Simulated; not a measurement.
**Run report: SiH₅O, molecular dynamics (part 1 of 5)**

- system: SiH₅O, multiplicity 2
- method: UKS r2SCANh-D4/def2-SVP

It belongs to a series of runs on one base structure; here: dynamics from the highest image of the converged band. Figures and captions count atoms from 1; the log counts them from 0 in places.

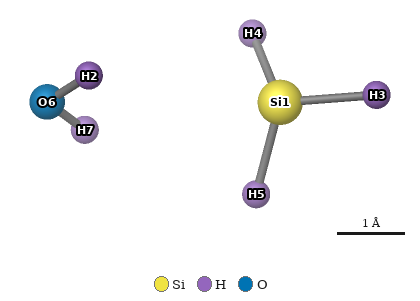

The input geometry (ball-and-stick view, seen at a tilt; atoms are numbered from 1 in the order of the input).

The input:
```yaml
crystal:
  periodic: [false, false, false]
  atoms:
    - { symbol: Si, position_ang: [0.357907, -0.066577, -0.221513] }
    - { symbol: H, position_ang: [0.373279, 0.199876, 2.693644] }
    - { symbol: H, position_ang: [0.980752, 0.049365, -1.567363] }
    - { symbol: H, position_ang: [-0.59537, 1.042159, 0.061657] }
    - { symbol: H, position_ang: [-0.281209, -1.39654, -0.010335] }
    - { symbol: O, position_ang: [-0.381387, -0.148064, 3.179034] }
    - { symbol: H, position_ang: [-0.96697, -0.481322, 2.493376] }
magnetization:
  spin_polarized: true
  initial_magnetization: 1
basis:
  gaussian: { orbitals: def2-SVP }
hamiltonian:
  xc: r2scanh
  dispersion: d4
md:
  timestep: 0.5
  n_steps: 200
  ensemble: nve
  temperature: 100.0
  initial_velocities: maxwell_boltzmann
  seed: 9822
```

Machine: 2 threads of Arm Neoverse V2, 24 GiB of memory available, shared host.

Launched with:
```bash
dft run input.yaml --threads 2 --pin off --max-ram 3072MiB --backend cpu --events-out ev --progress --plain --runs-dir out
```

Output:
```
Engine: dft, aarch64-unknown-linux-gnu
Functional definition: r2SCANh
  parameter a = 0.1
  parameter k0 = 0.174
  parameter k1 = 0.065
  parameter a1 = 4.9479
  exchange = (1 - a)*r2scan_x(k0 = k0, k1 = k1, a1 = a1) + a*exact_x
  correlation = r2scan_c
593 factors; integrals over basis functions are off by at most 3.2e-4 eV
mean field evaluation 1: about -9994.2675 eV, gradient 3.2e1 eV
mean field evaluation 2: about -9972.4113 eV, gradient 6.7e1 eV
mean field evaluation 4: about -9997.9589 eV, gradient 3.7e0 eV
mean field evaluation 8: about -9998.0213 eV, gradient 6.7e-2 eV
mean field -9998.02132606 eV, -367.4205068303 hartree, gradient 6.7e-5 eV, S^2 0.754259; 0 other end points of the search recorded, 0 dependent functions left out
the calculation of the forces begins
reference -9998.02133458 eV, -367.4205071434 hartree; 14, 13 occupied and 43, 44 virtual orbitals, 593 factors
md step     0: t =     0.00 fs  T =   100.0 K  F+E_penalty+E_count = -9998.03982863 eV  E_kin = 0.064630 eV  conserved = -9997.97519863 eV  (26 SCF iters)
these checks for a lower state are left out or cut short: starts, cluster_reference, orbital_swaps, neighbouring_geometries, increment
593 factors; integrals over basis functions are off by at most 3.5e-4 eV
mean field evaluation 16: about -9998.0177 eV, gradient 4.9e-1 eV
mean field -9998.01807485 eV, -367.4203873506 hartree, gradient 3.8e-5 eV, S^2 0.754291; 0 other end points of the search recorded, 0 dependent functions left out
the calculation of the forces begins
reference -9998.01808335 eV, -367.4203876631 hartree; 14, 13 occupied and 43, 44 virtual orbitals, 593 factors
md step     1: t =     0.50 fs  T =    95.1 K  F+E_penalty+E_count = -9998.03657482 eV  E_kin = 0.061458 eV  conserved = -9997.97511696 eV  (26 SCF iters)
[... from here on the SCF iterations and repeated set-up lines of each step are left out, up to the last step ...]
md step     2: t =     1.00 fs  T =    82.6 K  F+E_penalty+E_count = -9998.02824947 eV  E_kin = 0.053387 eV  conserved = -9997.97486267 eV  (26 SCF iters)
md step     3: t =     1.50 fs  T =    68.5 K  F+E_penalty+E_count = -9998.01882200 eV  E_kin = 0.044249 eV  conserved = -9997.97457288 eV  (27 SCF iters)
md step     4: t =     2.00 fs  T =    59.3 K  F+E_penalty+E_count = -9998.01273555 eV  E_kin = 0.038306 eV  conserved = -9997.97442987 eV  (24 SCF iters)
md step     5: t =     2.50 fs  T =    58.3 K  F+E_penalty+E_count = -9998.01217900 eV  E_kin = 0.037658 eV  conserved = -9997.97452076 eV  (24 SCF iters)
md step     6: t =     3.00 fs  T =    63.5 K  F+E_penalty+E_count = -9998.01579222 eV  E_kin = 0.041027 eV  conserved = -9997.97476510 eV  (27 SCF iters)
md step     7: t =     3.50 fs  T =    69.4 K  F+E_penalty+E_count = -9998.01984118 eV  E_kin = 0.044852 eV  conserved = -9997.97498942 eV  (26 SCF iters)
md step     8: t =     4.00 fs  T =    70.8 K  F+E_penalty+E_count = -9998.02080687 eV  E_kin = 0.045743 eV  conserved = -9997.97506397 eV  (26 SCF iters)
md step     9: t =     4.50 fs  T =    65.6 K  F+E_penalty+E_count = -9998.01739897 eV  E_kin = 0.042428 eV  conserved = -9997.97497117 eV  (26 SCF iters)
md step    10: t =     5.00 fs  T =    55.9 K  F+E_penalty+E_count = -9998.01091570 eV  E_kin = 0.036136 eV  conserved = -9997.97478011 eV  (26 SCF iters)
md step    11: t =     5.50 fs  T =    45.9 K  F+E_penalty+E_count = -9998.00424438 eV  E_kin = 0.029658 eV  conserved = -9997.97458592 eV  (24 SCF iters)
md step    12: t =     6.00 fs  T =    40.1 K  F+E_penalty+E_count = -9998.00038958 eV  E_kin = 0.025924 eV  conserved = -9997.97446575 eV  (24 SCF iters)
md step    13: t =     6.50 fs  T =    41.4 K  F+E_penalty+E_count = -9998.00123198 eV  E_kin = 0.026770 eV  conserved = -9997.97446180 eV  (24 SCF iters)
md step    14: t =     7.00 fs  T =    49.9 K  F+E_penalty+E_count = -9998.00683145 eV  E_kin = 0.032253 eV  conserved = -9997.97457863 eV  (24 SCF iters)
md step    15: t =     7.50 fs  T =    62.8 K  F+E_penalty+E_count = -9998.01535225 eV  E_kin = 0.040570 eV  conserved = -9997.97478256 eV  (27 SCF iters)
md step    16: t =     8.00 fs  T =    75.2 K  F+E_penalty+E_count = -9998.02362302 eV  E_kin = 0.048621 eV  conserved = -9997.97500199 eV  (26 SCF iters)
md step    17: t =     8.50 fs  T =    82.3 K  F+E_penalty+E_count = -9998.02829804 eV  E_kin = 0.053159 eV  conserved = -9997.97513904 eV  (26 SCF iters)
md step    18: t =     9.00 fs  T =    80.9 K  F+E_penalty+E_count = -9998.02738883 eV  E_kin = 0.052281 eV  conserved = -9997.97510756 eV  (26 SCF iters)
md step    19: t =     9.50 fs  T =    72.2 K  F+E_penalty+E_count = -9998.02153986 eV  E_kin = 0.046644 eV  conserved = -9997.97489635 eV  (26 SCF iters)
md step    20: t =    10.00 fs  T =    61.1 K  F+E_penalty+E_count = -9998.01410474 eV  E_kin = 0.039492 eV  conserved = -9997.97461299 eV  (27 SCF iters)
md step    21: t =    10.50 fs  T =    54.2 K  F+E_penalty+E_count = -9998.00944588 eV  E_kin = 0.035006 eV  conserved = -9997.97443982 eV  (24 SCF iters)
md step    22: t =    11.00 fs  T =    55.2 K  F+E_penalty+E_count = -9998.01019368 eV  E_kin = 0.035695 eV  conserved = -9997.97449867 eV  (23 SCF iters)
md step    23: t =    11.50 fs  T =    63.0 K  F+E_penalty+E_count = -9998.01545240 eV  E_kin = 0.040708 eV  conserved = -9997.97474405 eV  (26 SCF iters)
md step    24: t =    12.00 fs  T =    71.9 K  F+E_penalty+E_count = -9998.02147331 eV  E_kin = 0.046470 eV  conserved = -9997.97500344 eV  (26 SCF iters)
md step    25: t =    12.50 fs  T =    76.0 K  F+E_penalty+E_count = -9998.02422105 eV  E_kin = 0.049102 eV  conserved = -9997.97511932 eV  (26 SCF iters)
md step    26: t =    13.00 fs  T =    72.3 K  F+E_penalty+E_count = -9998.02178302 eV  E_kin = 0.046735 eV  conserved = -9997.97504793 eV  (26 SCF iters)
md step    27: t =    13.50 fs  T =    62.3 K  F+E_penalty+E_count = -9998.01512439 eV  E_kin = 0.040274 eV  conserved = -9997.97485086 eV  (27 SCF iters)
md step    28: t =    14.00 fs  T =    50.4 K  F+E_penalty+E_count = -9998.00721628 eV  E_kin = 0.032585 eV  conserved = -9997.97463132 eV  (27 SCF iters)
md step    29: t =    14.50 fs  T =    41.7 K  F+E_penalty+E_count = -9998.00145270 eV  E_kin = 0.026974 eV  conserved = -9997.97447910 eV  (24 SCF iters)
md step    30: t =    15.00 fs  T =    39.9 K  F+E_penalty+E_count = -9998.00021694 eV  E_kin = 0.025771 eV  conserved = -9997.97444620 eV  (24 SCF iters)
md step    31: t =    15.50 fs  T =    45.6 K  F+E_penalty+E_count = -9998.00402879 eV  E_kin = 0.029487 eV  conserved = -9997.97454170 eV  (24 SCF iters)
md step    32: t =    16.00 fs  T =    56.7 K  F+E_penalty+E_count = -9998.01139205 eV  E_kin = 0.036660 eV  conserved = -9997.97473208 eV  (25 SCF iters)
md step    33: t =    16.50 fs  T =    68.7 K  F+E_penalty+E_count = -9998.01934717 eV  E_kin = 0.044404 eV  conserved = -9997.97494335 eV  (27 SCF iters)
md step    34: t =    17.00 fs  T =    76.7 K  F+E_penalty+E_count = -9998.02466576 eV  E_kin = 0.049590 eV  conserved = -9997.97507546 eV  (26 SCF iters)
md step    35: t =    17.50 fs  T =    77.9 K  F+E_penalty+E_count = -9998.02541070 eV  E_kin = 0.050367 eV  conserved = -9997.97504400 eV  (26 SCF iters)
md step    36: t =    18.00 fs  T =    73.3 K  F+E_penalty+E_count = -9998.02218675 eV  E_kin = 0.047343 eV  conserved = -9997.97484374 eV  (26 SCF iters)
md step    37: t =    18.50 fs  T =    67.4 K  F+E_penalty+E_count = -9998.01813686 eV  E_kin = 0.043551 eV  conserved = -9997.97458635 eV  (26 SCF iters)
md step    38: t =    19.00 fs  T =    66.1 K  F+E_penalty+E_count = -9998.01719619 eV  E_kin = 0.042748 eV  conserved = -9997.97444794 eV  (27 SCF iters)
md step    39: t =    19.50 fs  T =    72.6 K  F+E_penalty+E_count = -9998.02145760 eV  E_kin = 0.046924 eV  conserved = -9997.97453408 eV  (27 SCF iters)
md step    40: t =    20.00 fs  T =    84.8 K  F+E_penalty+E_count = -9998.02961617 eV  E_kin = 0.054828 eV  conserved = -9997.97478774 eV  (26 SCF iters)
md step    41: t =    20.50 fs  T =    97.1 K  F+E_penalty+E_count = -9998.03780430 eV  E_kin = 0.062763 eV  conserved = -9997.97504148 eV  (26 SCF iters)
md step    42: t =    21.00 fs  T =   103.6 K  F+E_penalty+E_count = -9998.04207929 eV  E_kin = 0.066926 eV  conserved = -9997.97515332 eV  (27 SCF iters)
md step    43: t =    21.50 fs  T =   101.4 K  F+E_penalty+E_count = -9998.04060279 eV  E_kin = 0.065513 eV  conserved = -9997.97508932 eV  (26 SCF iters)
md step    44: t =    22.00 fs  T =    91.8 K  F+E_penalty+E_count = -9998.03424333 eV  E_kin = 0.059335 eV  conserved = -9997.97490807 eV  (26 SCF iters)
md step    45: t =    22.50 fs  T =    79.0 K  F+E_penalty+E_count = -9998.02574636 eV  E_kin = 0.051046 eV  conserved = -9997.97470075 eV  (26 SCF iters)
md step    46: t =    23.00 fs  T =    67.8 K  F+E_penalty+E_count = -9998.01833250 eV  E_kin = 0.043787 eV  conserved = -9997.97454517 eV  (27 SCF iters)
md step    47: t =    23.50 fs  T =    61.8 K  F+E_penalty+E_count = -9998.01444942 eV  E_kin = 0.039961 eV  conserved = -9997.97448808 eV  (25 SCF iters)
md step    48: t =    24.00 fs  T =    62.6 K  F+E_penalty+E_count = -9998.01500059 eV  E_kin = 0.040458 eV  conserved = -9997.97454280 eV  (25 SCF iters)
md step    49: t =    24.50 fs  T =    68.8 K  F+E_penalty+E_count = -9998.01912471 eV  E_kin = 0.044436 eV  conserved = -9997.97468898 eV  (27 SCF iters)
md step    50: t =    25.00 fs  T =    76.8 K  F+E_penalty+E_count = -9998.02453829 eV  E_kin = 0.049667 eV  conserved = -9997.97487158 eV  (27 SCF iters)
md step    51: t =    25.50 fs  T =    82.7 K  F+E_penalty+E_count = -9998.02843582 eV  E_kin = 0.053428 eV  conserved = -9997.97500767 eV  (26 SCF iters)
md step    52: t =    26.00 fs  T =    83.2 K  F+E_penalty+E_count = -9998.02879897 eV  E_kin = 0.053784 eV  conserved = -9997.97501474 eV  (26 SCF iters)
md step    53: t =    26.50 fs  T =    78.6 K  F+E_penalty+E_count = -9998.02563914 eV  E_kin = 0.050776 eV  conserved = -9997.97486351 eV  (26 SCF iters)
md step    54: t =    27.00 fs  T =    72.3 K  F+E_penalty+E_count = -9998.02136964 eV  E_kin = 0.046745 eV  conserved = -9997.97462471 eV  (26 SCF iters)
md step    55: t =    27.50 fs  T =    70.0 K  F+E_penalty+E_count = -9998.01966501 eV  E_kin = 0.045214 eV  conserved = -9997.97445063 eV  (26 SCF iters)
md step    56: t =    28.00 fs  T =    75.3 K  F+E_penalty+E_count = -9998.02315618 eV  E_kin = 0.048685 eV  conserved = -9997.97447080 eV  (27 SCF iters)
md step    57: t =    28.50 fs  T =    87.9 K  F+E_penalty+E_count = -9998.03151692 eV  E_kin = 0.056834 eV  conserved = -9997.97468264 eV  (27 SCF iters)
md step    58: t =    29.00 fs  T =   103.0 K  F+E_penalty+E_count = -9998.04150913 eV  E_kin = 0.066557 eV  conserved = -9997.97495199 eV  (26 SCF iters)
md step    59: t =    29.50 fs  T =   114.3 K  F+E_penalty+E_count = -9998.04897599 eV  E_kin = 0.073853 eV  conserved = -9997.97512321 eV  (26 SCF iters)
md step    60: t =    30.00 fs  T =   117.7 K  F+E_penalty+E_count = -9998.05120145 eV  E_kin = 0.076078 eV  conserved = -9997.97512334 eV  (26 SCF iters)
md step    61: t =    30.50 fs  T =   113.1 K  F+E_penalty+E_count = -9998.04808297 eV  E_kin = 0.073103 eV  conserved = -9997.97498011 eV  (26 SCF iters)
md step    62: t =    31.00 fs  T =   103.7 K  F+E_penalty+E_count = -9998.04177611 eV  E_kin = 0.067000 eV  conserved = -9997.97477601 eV  (26 SCF iters)
md step    63: t =    31.50 fs  T =    94.1 K  F+E_penalty+E_count = -9998.03544478 eV  E_kin = 0.060848 eV  conserved = -9997.97459694 eV  (27 SCF iters)
md step    64: t =    32.00 fs  T =    88.8 K  F+E_penalty+E_count = -9998.03190075 eV  E_kin = 0.057396 eV  conserved = -9997.97450441 eV  (26 SCF iters)
md step    65: t =    32.50 fs  T =    89.9 K  F+E_penalty+E_count = -9998.03260365 eV  E_kin = 0.058077 eV  conserved = -9997.97452632 eV  (26 SCF iters)
md step    66: t =    33.00 fs  T =    96.8 K  F+E_penalty+E_count = -9998.03720375 eV  E_kin = 0.062550 eV  conserved = -9997.97465390 eV  (26 SCF iters)
md step    67: t =    33.50 fs  T =   106.5 K  F+E_penalty+E_count = -9998.04369459 eV  E_kin = 0.068856 eV  conserved = -9997.97483876 eV  (26 SCF iters)
md step    68: t =    34.00 fs  T =   114.8 K  F+E_penalty+E_count = -9998.04920736 eV  E_kin = 0.074210 eV  conserved = -9997.97499703 eV  (26 SCF iters)
md step    69: t =    34.50 fs  T =   118.1 K  F+E_penalty+E_count = -9998.05133879 eV  E_kin = 0.076303 eV  conserved = -9997.97503604 eV  (26 SCF iters)
md step    70: t =    35.00 fs  T =   115.5 K  F+E_penalty+E_count = -9998.04955986 eV  E_kin = 0.074651 eV  conserved = -9997.97490927 eV  (26 SCF iters)
md step    71: t =    35.50 fs  T =   110.1 K  F+E_penalty+E_count = -9998.04586150 eV  E_kin = 0.071190 eV  conserved = -9997.97467190 eV  (26 SCF iters)
md step    72: t =    36.00 fs  T =   107.4 K  F+E_penalty+E_count = -9998.04385716 eV  E_kin = 0.069384 eV  conserved = -9997.97447339 eV  (26 SCF iters)
md step    73: t =    36.50 fs  T =   111.5 K  F+E_penalty+E_count = -9998.04652940 eV  E_kin = 0.072074 eV  conserved = -9997.97445566 eV  (26 SCF iters)
md step    74: t =    37.00 fs  T =   123.0 K  F+E_penalty+E_count = -9998.05414104 eV  E_kin = 0.079507 eV  conserved = -9997.97463380 eV  (26 SCF iters)
md step    75: t =    37.50 fs  T =   137.9 K  F+E_penalty+E_count = -9998.06401426 eV  E_kin = 0.089128 eV  conserved = -9997.97488601 eV  (26 SCF iters)
md step    76: t =    38.00 fs  T =   150.5 K  F+E_penalty+E_count = -9998.07232178 eV  E_kin = 0.097260 eV  conserved = -9997.97506142 eV  (26 SCF iters)
md step    77: t =    38.50 fs  T =   156.7 K  F+E_penalty+E_count = -9998.07635548 eV  E_kin = 0.101269 eV  conserved = -9997.97508622 eV  (26 SCF iters)
md step    78: t =    39.00 fs  T =   155.8 K  F+E_penalty+E_count = -9998.07570390 eV  E_kin = 0.100722 eV  conserved = -9997.97498148 eV  (26 SCF iters)
md step    79: t =    39.50 fs  T =   150.4 K  F+E_penalty+E_count = -9998.07199752 eV  E_kin = 0.097180 eV  conserved = -9997.97481765 eV  (26 SCF iters)
md step    80: t =    40.00 fs  T =   144.2 K  F+E_penalty+E_count = -9998.06784256 eV  E_kin = 0.093175 eV  conserved = -9997.97466771 eV  (26 SCF iters)
md step    81: t =    40.50 fs  T =   140.9 K  F+E_penalty+E_count = -9998.06565810 eV  E_kin = 0.091073 eV  conserved = -9997.97458479 eV  (26 SCF iters)
md step    82: t =    41.00 fs  T =   142.7 K  F+E_penalty+E_count = -9998.06680204 eV  E_kin = 0.092206 eV  conserved = -9997.97459645 eV  (26 SCF iters)
md step    83: t =    41.50 fs  T =   149.2 K  F+E_penalty+E_count = -9998.07111597 eV  E_kin = 0.096415 eV  conserved = -9997.97470139 eV  (26 SCF iters)
md step    84: t =    42.00 fs  T =   158.0 K  F+E_penalty+E_count = -9998.07695468 eV  E_kin = 0.102090 eV  conserved = -9997.97486479 eV  (27 SCF iters)
md step    85: t =    42.50 fs  T =   165.2 K  F+E_penalty+E_count = -9998.08176268 eV  E_kin = 0.106744 eV  conserved = -9997.97501895 eV  (26 SCF iters)
md step    86: t =    43.00 fs  T =   167.2 K  F+E_penalty+E_count = -9998.08315583 eV  E_kin = 0.108074 eV  conserved = -9997.97508159 eV  (26 SCF iters)
md step    87: t =    43.50 fs  T =   162.8 K  F+E_penalty+E_count = -9998.08018994 eV  E_kin = 0.105191 eV  conserved = -9997.97499850 eV  (26 SCF iters)
md step    88: t =    44.00 fs  T =   153.7 K  F+E_penalty+E_count = -9998.07415371 eV  E_kin = 0.099361 eV  conserved = -9997.97479284 eV  (26 SCF iters)
md step    89: t =    44.50 fs  T =   144.8 K  F+E_penalty+E_count = -9998.06817108 eV  E_kin = 0.093596 eV  conserved = -9997.97457531 eV  (26 SCF iters)
md step    90: t =    45.00 fs  T =   140.9 K  F+E_penalty+E_count = -9998.06552115 eV  E_kin = 0.091042 eV  conserved = -9997.97447868 eV  (26 SCF iters)
md step    91: t =    45.50 fs  T =   144.1 K  F+E_penalty+E_count = -9998.06766496 eV  E_kin = 0.093108 eV  conserved = -9997.97455725 eV  (26 SCF iters)
md step    92: t =    46.00 fs  T =   152.7 K  F+E_penalty+E_count = -9998.07343735 eV  E_kin = 0.098690 eV  conserved = -9997.97474688 eV  (26 SCF iters)
md step    93: t =    46.50 fs  T =   162.5 K  F+E_penalty+E_count = -9998.07998011 eV  E_kin = 0.105055 eV  conserved = -9997.97492513 eV  (26 SCF iters)
md step    94: t =    47.00 fs  T =   169.5 K  F+E_penalty+E_count = -9998.08456823 eV  E_kin = 0.109566 eV  conserved = -9997.97500243 eV  (26 SCF iters)
md step    95: t =    47.50 fs  T =   171.8 K  F+E_penalty+E_count = -9998.08599669 eV  E_kin = 0.111034 eV  conserved = -9997.97496283 eV  (26 SCF iters)
md step    96: t =    48.00 fs  T =   170.2 K  F+E_penalty+E_count = -9998.08487699 eV  E_kin = 0.110031 eV  conserved = -9997.97484611 eV  (27 SCF iters)
md step    97: t =    48.50 fs  T =   167.6 K  F+E_penalty+E_count = -9998.08305256 eV  E_kin = 0.108340 eV  conserved = -9997.97471225 eV  (26 SCF iters)
md step    98: t =    49.00 fs  T =   167.2 K  F+E_penalty+E_count = -9998.08265584 eV  E_kin = 0.108039 eV  conserved = -9997.97461682 eV  (26 SCF iters)
md step    99: t =    49.50 fs  T =   171.1 K  F+E_penalty+E_count = -9998.08520842 eV  E_kin = 0.110610 eV  conserved = -9997.97459887 eV  (26 SCF iters)
md step   100: t =    50.00 fs  T =   180.0 K  F+E_penalty+E_count = -9998.09098502 eV  E_kin = 0.116312 eV  conserved = -9997.97467272 eV  (26 SCF iters)
md step   101: t =    50.50 fs  T =   191.8 K  F+E_penalty+E_count = -9998.09878981 eV  E_kin = 0.123970 eV  conserved = -9997.97481963 eV  (26 SCF iters)
md step   102: t =    51.00 fs  T =   203.1 K  F+E_penalty+E_count = -9998.10627293 eV  E_kin = 0.131289 eV  conserved = -9997.97498395 eV  (25 SCF iters)
md step   103: t =    51.50 fs  T =   210.0 K  F+E_penalty+E_count = -9998.11082388 eV  E_kin = 0.135739 eV  conserved = -9997.97508477 eV  (25 SCF iters)
md step   104: t =    52.00 fs  T =   210.1 K  F+E_penalty+E_count = -9998.11082794 eV  E_kin = 0.135775 eV  conserved = -9997.97505305 eV  (25 SCF iters)
md step   105: t =    52.50 fs  T =   203.9 K  F+E_penalty+E_count = -9998.10669552 eV  E_kin = 0.131811 eV  conserved = -9997.97488498 eV  (27 SCF iters)
md step   106: t =    53.00 fs  T =   195.3 K  F+E_penalty+E_count = -9998.10088306 eV  E_kin = 0.126215 eV  conserved = -9997.97466804 eV  (25 SCF iters)
md step   107: t =    53.50 fs  T =   188.8 K  F+E_penalty+E_count = -9998.09656739 eV  E_kin = 0.122033 eV  conserved = -9997.97453453 eV  (25 SCF iters)
md step   108: t =    54.00 fs  T =   187.4 K  F+E_penalty+E_count = -9998.09569526 eV  E_kin = 0.121135 eV  conserved = -9997.97456063 eV  (25 SCF iters)
md step   109: t =    54.50 fs  T =   190.6 K  F+E_penalty+E_count = -9998.09786677 eV  E_kin = 0.123160 eV  conserved = -9997.97470698 eV  (26 SCF iters)
md step   110: t =    55.00 fs  T =   195.0 K  F+E_penalty+E_count = -9998.10089883 eV  E_kin = 0.126036 eV  conserved = -9997.97486324 eV  (26 SCF iters)
md step   111: t =    55.50 fs  T =   197.3 K  F+E_penalty+E_count = -9998.10244674 eV  E_kin = 0.127506 eV  conserved = -9997.97494094 eV  (26 SCF iters)
md step   112: t =    56.00 fs  T =   195.6 K  F+E_penalty+E_count = -9998.10135354 eV  E_kin = 0.126434 eV  conserved = -9997.97491976 eV  (25 SCF iters)
md step   113: t =    56.50 fs  T =   190.6 K  F+E_penalty+E_count = -9998.09800547 eV  E_kin = 0.123175 eV  conserved = -9997.97483059 eV  (25 SCF iters)
md step   114: t =    57.00 fs  T =   184.4 K  F+E_penalty+E_count = -9998.09388120 eV  E_kin = 0.119160 eV  conserved = -9997.97472141 eV  (25 SCF iters)
```

Timing: the r2SCANh-D4/def2-SVP dynamics run behind this (7 atoms in its input) took 4.1 min (wall time) on 2 threads of Arm Neoverse V2. The machine was shared, and the program was a development build.
